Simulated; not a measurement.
**CH8Ge: geometry relaxation**

CH8Ge, computed with RKS r2SCANh/def2-SVP.

The input holds or restrains some coordinates. It belongs to a series of runs on one base structure; here: pulled along the bonds that form and break, towards end A.

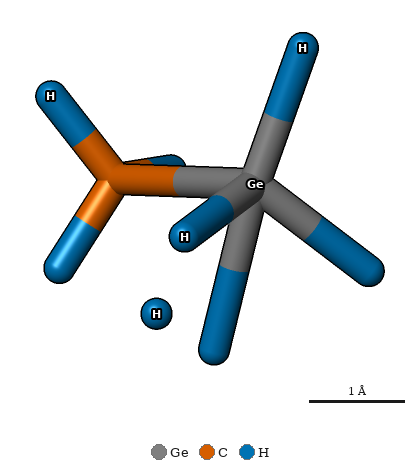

Figure 1. The input geometry (stick view, seen at a tilt). Sticks mark near contacts. Bond lengths as drawn: C–Ge 2.31 Å, C–H 1.11 Å and Ge–H 1.55 to 1.85 Å.

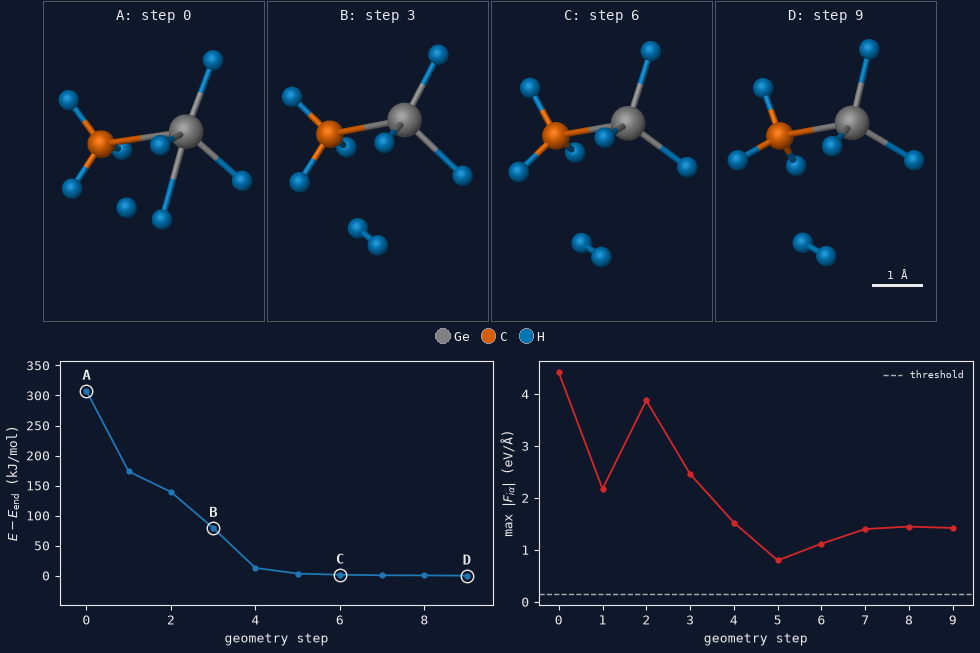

Figure 2. Frames of the restrained relaxation (ball-and-stick view, seen at a tilt) above the curves, on which the letters mark them (the first geometry is step 0 here and step 1 in the log).

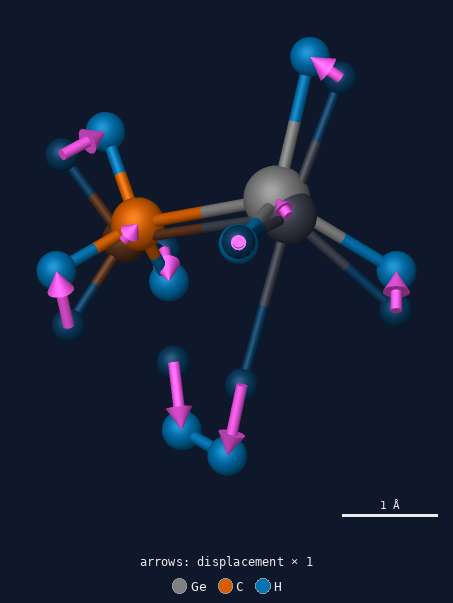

Figure 3. Start (faint) and end (solid) with the displacements as pink arrows, at true length (ball-and-stick view, seen at a tilt). The two geometries are laid on each other by the best rigid fit. H9 moves most after the best rigid fit: 0.79 Å. Largest moves by element: H 0.79 Å, C 0.26 Å, Ge 0.24 Å. Distances before and after: Ge1–H9 1.850 → 2.757 Å, Ge1–C2 2.310 → 1.960 Å, H9–H10 1.041 → 0.716 Å, Ge1–H6 1.550 → 1.534 Å. New bonds form: H9–H10 (1.04 → 0.72 Å). Over 9 geometry steps the energy falls by 307.7 kJ/mol. The largest force component goes from 4.4 to 1.4 eV/Å. (Atoms are counted from 1 in the order of the input.)

The input that produced these results follows, with the program's output.

## The input
```yaml
crystal:
  periodic: [false, false, false]
  atoms:
    - { symbol: Ge, position_ang: [0.0, 0.0, 0.0] }
    - { symbol: C, position_ang: [0.0, 0.0, 2.31] }
    - { symbol: H, position_ang: [-0.9996, -0.3092, 2.6805] }
    - { symbol: H, position_ang: [0.7676, -0.7111, 2.6805] }
    - { symbol: H, position_ang: [0.232, 1.0203, 2.6805] }
    - { symbol: H, position_ang: [1.4616, 0.0, -0.5162] }
    - { symbol: H, position_ang: [-0.73, 1.2648, -0.5162] }
    - { symbol: H, position_ang: [-0.73, -1.2648, -0.5162] }
    - { symbol: H, position_ang: [0.6884, -1.615, 0.5833] }
    - { symbol: H, position_ang: [0.5495, -1.2893, 1.5621] }
basis:
  gaussian: { orbitals: def2-SVP }
hamiltonian:
  xc: r2scanh
relax:
  f_tol: 0.15
  max_steps: 25
  restrain:
    - { distance: [0, 8], at: 2.75, k: 30.0 }
    - { distance: [9, 1], at: 2.31, k: 30.0 }
    - { distance: [0, 1], at: 1.96, k: 30.0 }
    - { distance: [9, 8], at: 0.66, k: 30.0 }
```

Launch command:
```bash
dft run input.yaml --threads 2 --pin off --max-ram 3072MiB --backend cpu --events-out ev --progress --plain --runs-dir out
```

## The program's output
```
The last accepted step is kept in [file] (removed where the run ends without a failure and the disk answers)
Engine: dft, aarch64-unknown-linux-gnu
Functional definition: r2SCANh
  parameter a = 0.1
  parameter k0 = 0.174
  parameter k1 = 0.065
  parameter a1 = 4.9479
  exchange = (1 - a)*r2scan_x(k0 = k0, k1 = k1, a1 = a1) + a*exact_x
  correlation = r2scan_c
949 factors; integrals over basis functions are off by at most 3.2e-4 eV
mean field evaluation 1: about -57667.8866 eV, gradient 4.2e1 eV
mean field evaluation 2: about -57661.5858 eV, gradient 6.0e1 eV
mean field evaluation 4: about -57672.1885 eV, gradient 1.6e0 eV
mean field evaluation 8: about -57672.2053 eV, gradient 1.1e-1 eV
mean field evaluation 16: about -57672.2053 eV, gradient 1.9e-5 eV
mean field -57672.20531935 eV, -2119.4144538615 hartree, gradient 1.9e-5 eV, S^2 0.000000; 0 other end points of the search recorded, 0 dependent functions left out
the calculation of the forces begins
reference -57672.20532813 eV, -2119.4144541840 hartree; 23, 23 occupied and 63, 63 virtual orbitals, 949 factors
relax step   1: F+E_penalty+E_count = -57672.20531935 eV  Δ(F+E_penalty+E_count) = +0.000e0 eV  max|allowed force component| = 4.417e0 eV/Å  E_restraint = 23.97114799 eV  max|allowed force component, restraints' pulls added| = 2.535e1 eV/Å  Δτ_max = 0.0000 Å  (25 SCF iters, accepted)
  distance Ge 0 - H 8 = 1.8500 Å
  distance H 9 - C 1 = 1.5886 Å
  distance Ge 0 - C 1 = 2.3100 Å
  distance H 9 - H 8 = 1.0409 Å
these checks for a lower state are left out or cut short: starts, cluster_reference, orbital_swaps, neighbouring_geometries, increment
949 factors; integrals over basis functions are off by at most 3.5e-4 eV
mean field -57673.59617883 eV, -2119.4655670044 hartree, gradient 4.5e-5 eV, S^2 0.000000; 0 other end points of the search recorded, 0 dependent functions left out
[... from here on the field's lines of each further geometry are left out, up to the last ...]
relax step   2: F+E_penalty+E_count = -57673.59617883 eV  Δ(F+E_penalty+E_count) = -1.391e0 eV  max|allowed force component| = 2.175e0 eV/Å  E_restraint = 10.43883178 eV  max|allowed force component, restraints' pulls added| = 1.562e1 eV/Å  Δτ_max = 0.1946 Å  (28 SCF iters, accepted)
relax step   3: F+E_penalty+E_count = -57673.94889088 eV  Δ(F+E_penalty+E_count) = -3.527e-1 eV  max|allowed force component| = 3.877e0 eV/Å  E_restraint = 3.05718099 eV  max|allowed force component, restraints' pulls added| = 1.034e1 eV/Å  Δτ_max = 0.1945 Å  (27 SCF iters, accepted)
relax step   4: F+E_penalty+E_count = -57674.57136380 eV  Δ(F+E_penalty+E_count) = -6.225e-1 eV  max|allowed force component| = 2.461e0 eV/Å  E_restraint = 0.54113934 eV  max|allowed force component, restraints' pulls added| = 5.188e0 eV/Å  Δτ_max = 0.1948 Å  (25 SCF iters, accepted)
relax step   5: F+E_penalty+E_count = -57675.26100607 eV  Δ(F+E_penalty+E_count) = -6.896e-1 eV  max|allowed force component| = 1.527e0 eV/Å  E_restraint = 0.04380864 eV  max|allowed force component, restraints' pulls added| = 1.107e0 eV/Å  Δτ_max = 0.1975 Å  (26 SCF iters, accepted)
relax step   6: F+E_penalty+E_count = -57675.35857584 eV  Δ(F+E_penalty+E_count) = -9.757e-2 eV  max|allowed force component| = 7.985e-1 eV/Å  E_restraint = 0.08421396 eV  max|allowed force component, restraints' pulls added| = 7.807e-1 eV/Å  Δτ_max = 0.1294 Å  (22 SCF iters, accepted)
relax step   7: F+E_penalty+E_count = -57675.37881777 eV  Δ(F+E_penalty+E_count) = -2.024e-2 eV  max|allowed force component| = 1.120e0 eV/Å  E_restraint = 0.07227507 eV  max|allowed force component, restraints' pulls added| = 5.771e-1 eV/Å  Δτ_max = 0.1720 Å  (24 SCF iters, accepted)
relax step   8: F+E_penalty+E_count = -57675.38829101 eV  Δ(F+E_penalty+E_count) = -9.473e-3 eV  max|allowed force component| = 1.403e0 eV/Å  E_restraint = 0.05019184 eV  max|allowed force component, restraints' pulls added| = 1.771e-1 eV/Å  Δτ_max = 0.2000 Å  (26 SCF iters, accepted)
relax step   9: F+E_penalty+E_count = -57675.38986220 eV  Δ(F+E_penalty+E_count) = -1.571e-3 eV  max|allowed force component| = 1.450e0 eV/Å  E_restraint = 0.04920097 eV  max|allowed force component, restraints' pulls added| = 1.539e-1 eV/Å  Δτ_max = 0.0878 Å  (22 SCF iters, accepted)
the calculation of the forces begins
reference -57675.39463739 eV, -2119.5316591373 hartree; 23, 23 occupied and 63, 63 virtual orbitals, 949 factors
relax step  10: F+E_penalty+E_count = -57675.39462843 eV  Δ(F+E_penalty+E_count) = -4.766e-3 eV  max|allowed force component| = 1.423e0 eV/Å  E_restraint = 0.04940516 eV  max|allowed force component, restraints' pulls added| = 8.857e-3 eV/Å  Δτ_max = 0.0344 Å  (23 SCF iters, accepted)
  distance Ge 0 - H 8 = 2.7568 Å
  distance H 9 - C 1 = 2.3221 Å
  distance Ge 0 - C 1 = 1.9596 Å
  distance H 9 - H 8 = 0.7157 Å
949 factors; integrals over basis functions are off by at most 4.5e-4 eV
mean field -57675.39462843 eV, -2119.5316588082 hartree, gradient 3.5e-5 eV, S^2 0.000000; 1 other end points of the search recorded, 0 dependent functions left out
the calculation of the forces begins
reference -57675.39463739 eV, -2119.5316591373 hartree; 23, 23 occupied and 63, 63 virtual orbitals, 949 factors
Total energy: -57675.39463739 eV, -2119.5316591373 hartree
Atom 0 at    -0.045795     0.195984     0.144175 Å, force    -0.063196     0.183458    -0.038324 eV/Å
Atom 1 at    -0.023212     0.131582     2.102620 Å, force    -0.116396     0.324816     0.070595 eV/Å
Atom 2 at    -0.719637    -0.627416     2.479647 Å, force     0.000787    -0.004216    -0.000206 eV/Å
Atom 3 at     0.982303    -0.090467     2.479587 Å, force     0.003007     0.000620    -0.001440 eV/Å
Atom 4 at    -0.329536     1.103760     2.511988 Å, force    -0.003600     0.004210     0.004251 eV/Å
Atom 5 at     1.362928    -0.004372    -0.429156 Å, force     0.000861     0.000117    -0.004616 eV/Å
Atom 6 at    -0.560603     1.568000    -0.322800 Å, force     0.001832     0.002932    -0.000812 eV/Å
Atom 7 at    -0.971147    -0.879620    -0.438374 Å, force    -0.002728     0.001491    -0.001362 eV/Å
Atom 8 at     0.826498    -2.309376     0.894128 Å, force     0.320540    -0.929948    -1.423054 eV/Å
Atom 9 at     0.717702    -1.992373     1.526486 Å, force    -0.141107     0.416519     1.394969 eV/Å
Dipole moment:     0.010601    -0.031169     0.167376 e Å
```

## Trajectory as extended XYZ (Å, eV, eV/Å), 10 frames, from step=1 to step=10
```
10
Properties=species:S:1:pos:R:3:forces:R:3 step=1 energy=-57672.20532
Ge    0.0000    0.0000    0.0000   -0.3269   0.3690   1.7592
C     0.0000    0.0000    2.3100   -0.9835   1.6612  -1.3613
H    -0.9996   -0.3092    2.6805    0.3562   0.0760  -0.2039
H     0.7676   -0.7111    2.6805   -0.0059   0.5479   0.4697
H     0.2320    1.0203    2.6805   -0.0174  -0.2968   0.0363
H     1.4616    0.0000   -0.5162   -0.2472   0.2101   0.2184
H    -0.7300    1.2648   -0.5162   -0.0941   0.3433   0.0263
H    -0.7300   -1.2648   -0.5162   -0.3381   0.5569  -0.1120
H     0.6884   -1.6150    0.5833    0.5765  -1.1469   3.5844
H     0.5495   -1.2893    1.5621    1.0803  -2.3206  -4.4169
10
Properties=species:S:1:pos:R:3:forces:R:3 step=2 energy=-57673.59618
Ge   -0.0521    0.1187    0.0401    0.9331  -2.1750   1.6734
C    -0.0343    0.0772    2.2807    0.4656  -1.3858  -1.1356
H    -0.9989   -0.3037    2.6783    0.1629   0.4405  -0.3153
H     0.7526   -0.6901    2.6737   -1.1035   1.6309  -0.5503
H     0.2321    1.0336    2.6867   -0.0528   0.9501   0.3548
H     1.4508    0.0040   -0.5107   -0.9371   0.3454   0.4830
H    -0.7384    1.2815   -0.5205   -0.7404   1.4400  -0.4585
H    -0.7288   -1.2483   -0.5127    0.1237   1.3367   0.3495
H     0.7502   -1.7579    0.7000    0.2377  -0.5536   1.6581
H     0.6062   -1.4192    1.4328    0.9106  -2.0292  -2.0593
10
Properties=species:S:1:pos:R:3:forces:R:3 step=3 energy=-57673.94889
Ge   -0.0938    0.2199    0.1005    1.8259  -3.8775   1.2242
C    -0.0642    0.1457    2.2368    0.8780  -2.9070  -0.6151
H    -0.9969   -0.2910    2.6691    0.1286   0.7506  -0.4600
H     0.7247   -0.6524    2.6530   -1.3516   1.9569  -1.1150
H     0.2289    1.0589    2.6921   -0.0552   1.3762   0.4753
H     1.4262    0.0117   -0.4983   -1.2683   0.5839   0.6968
H    -0.7568    1.3161   -0.5323   -1.0630   1.9584  -0.7184
H    -0.7211   -1.2159   -0.5001    0.2008   1.7551   0.6674
H     0.8147   -1.9106    0.7625    0.7698  -1.8150  -2.0669
H     0.6780   -1.5868    1.3650   -0.0650   0.2183   1.9117
10
Properties=species:S:1:pos:R:3:forces:R:3 step=4 energy=-57674.57136
Ge   -0.0991    0.2387    0.1585    1.0006  -2.4612  -0.1857
C    -0.0796    0.1767    2.1934    0.9360  -2.2753   0.3628
H    -0.9980   -0.2643    2.6477    0.0225   0.7316  -0.4925
H     0.6950   -0.6009    2.6130   -1.0164   1.5147  -1.1001
H     0.2194    1.0865    2.6908   -0.2250   0.8274   0.0893
H     1.3805    0.0376   -0.4690   -0.9135   0.5497   0.6749
H    -0.7821    1.3648   -0.5420   -0.3765   0.8122  -0.0071
H    -0.7165   -1.1495   -0.4706    0.0866   1.3754   0.6959
H     0.8906   -2.0886    0.7858    0.8015  -1.8738  -2.1056
H     0.7293   -1.7053    1.3408   -0.3159   0.7992   2.0680
10
Properties=species:S:1:pos:R:3:forces:R:3 step=5 energy=-57675.26101
Ge   -0.0874    0.1949    0.1699    0.1372  -0.1233  -0.3690
C    -0.0682    0.1586    2.1219    0.2934  -0.5614   1.0594
H    -1.0280   -0.2098    2.5452    0.2285   0.3101  -0.2754
H     0.7072   -0.5532    2.5311   -0.5891   0.7077  -0.5091
H     0.1740    1.1242    2.5900   -0.1834   0.0992  -0.1974
H     1.3650    0.1510   -0.3643   -0.1967   0.0538   0.0766
H    -0.7848    1.4110   -0.4627    0.0042   0.1027   0.2477
H    -0.8207   -1.0475   -0.3713    0.0108   0.1279   0.0379
H     0.9722   -2.2664    0.8126    0.5510  -1.3351  -1.5273
H     0.8101   -1.8673    1.3757   -0.2558   0.6185   1.4566
10
Properties=species:S:1:pos:R:3:forces:R:3 step=6 energy=-57675.35858
Ge   -0.0693    0.1785    0.1596   -0.0872   0.2756  -0.0835
C    -0.0473    0.1473    2.1135    0.1958   0.0798   0.7961
H    -0.9942   -0.2625    2.5183    0.2237   0.1596  -0.1544
H     0.7833   -0.4759    2.5275   -0.4852   0.4402  -0.3348
H     0.0924    1.1618    2.5377   -0.1273  -0.2243  -0.2096
H     1.3689    0.1675   -0.3710    0.0165  -0.0137  -0.0463
H    -0.7732    1.4408   -0.3857    0.0563  -0.0465   0.1509
H    -0.8257   -1.0335   -0.3832   -0.0423  -0.0236  -0.0804
H     0.9921   -2.2823    0.8241    0.4758  -0.7112  -0.7985
H     0.7125   -1.9460    1.4075   -0.2262   0.0642   0.7604
10
Properties=species:S:1:pos:R:3:forces:R:3 step=7 energy=-57675.37882
Ge   -0.0477    0.1847    0.1440   -0.1243   0.2115   0.0040
C    -0.0230    0.1355    2.0993    0.1417   0.3478   0.6448
H    -0.9144   -0.3978    2.4927    0.3489   0.1823  -0.1274
H     0.8986   -0.3511    2.5005   -0.5771   0.3275  -0.2357
H    -0.0470    1.1787    2.4926   -0.0217  -0.4936  -0.1649
H     1.3819    0.1841   -0.4108    0.0063  -0.0270  -0.0256
H    -0.7457    1.4807   -0.3028    0.0171   0.0051  -0.0255
H    -0.8302   -0.9965   -0.4412    0.0157   0.0210  -0.0305
H     0.8905   -2.3139    0.8776    0.4632  -0.7947  -1.1203
H     0.6766   -2.0088    1.4963   -0.2698   0.2201   1.0811
10
Properties=species:S:1:pos:R:3:forces:R:3 step=8 energy=-57675.38829
Ge   -0.0388    0.1865    0.1422   -0.1658   0.2867  -0.0196
C    -0.0252    0.1366    2.1009   -0.0916   0.2952   0.0486
H    -0.7803   -0.5457    2.5036   -0.0813  -0.1129  -0.0446
H     0.9534   -0.1725    2.4713    0.1771  -0.0600   0.0775
H    -0.2308    1.1287    2.5175   -0.0305   0.1402  -0.0468
H     1.3833    0.0795   -0.4271   -0.0224  -0.0171   0.0304
H    -0.6387    1.5298   -0.3099    0.0226  -0.0014  -0.0342
H    -0.9031   -0.9302   -0.4552    0.0111  -0.0087   0.0060
H     0.8159   -2.3262    0.8915    0.3290  -0.9748  -1.4027
H     0.7038   -1.9907    1.5135   -0.1483   0.4528   1.3854
10
Properties=species:S:1:pos:R:3:forces:R:3 step=9 energy=-57675.38986
Ge   -0.0549    0.2027    0.1441    0.0856   0.0718  -0.0369
C    -0.0133    0.1256    2.1013   -0.2248   0.3988   0.0599
H    -0.7309   -0.6135    2.4778   -0.0108   0.0062   0.0200
H     0.9826   -0.1150    2.4924    0.0088   0.0087  -0.0809
H    -0.3017    1.1099    2.4929   -0.0127   0.0022   0.0962
H     1.3643    0.0153   -0.4095   -0.0167   0.0212  -0.0613
H    -0.5873    1.5650   -0.3302    0.0056   0.0073   0.0338
H    -0.9575   -0.8879   -0.4458   -0.0136   0.0027   0.0080
H     0.8175   -2.3038    0.8917    0.2956  -0.9039  -1.4497
H     0.7207   -2.0026    1.5336   -0.1171   0.3849   1.4109
10
Properties=species:S:1:pos:R:3:forces:R:3 step=10 energy=-57675.39463
Ge   -0.0458    0.1960    0.1442   -0.0632   0.1835  -0.0383
C    -0.0232    0.1316    2.1026   -0.1164   0.3248   0.0706
H    -0.7196   -0.6274    2.4796    0.0008  -0.0042  -0.0002
H     0.9823   -0.0905    2.4796    0.0030   0.0006  -0.0014
H    -0.3295    1.1038    2.5120   -0.0036   0.0042   0.0043
H     1.3629   -0.0044   -0.4292    0.0009   0.0001  -0.0046
H    -0.5606    1.5680   -0.3228    0.0018   0.0029  -0.0008
H    -0.9711   -0.8796   -0.4384   -0.0027   0.0015  -0.0014
H     0.8265   -2.3094    0.8941    0.3205  -0.9299  -1.4231
H     0.7177   -1.9924    1.5265   -0.1411   0.4165   1.3950
```

## Key numbers

| quantity | value |
| --- | --- |
| outcome | converged under the restraints of the input |
| total energy | −57675.3946 eV |
| mean-field energy | −57675.3946 eV |
| largest force (length of the vector) at the end, held atoms and coordinates included | 1.730 eV/Å |
| hardware | 2 threads of Arm Neoverse V1, 24 GiB of memory available, shared host |
| wall time | 27 s (CPU time 52 s) |
| peak memory | 0.17 GiB |
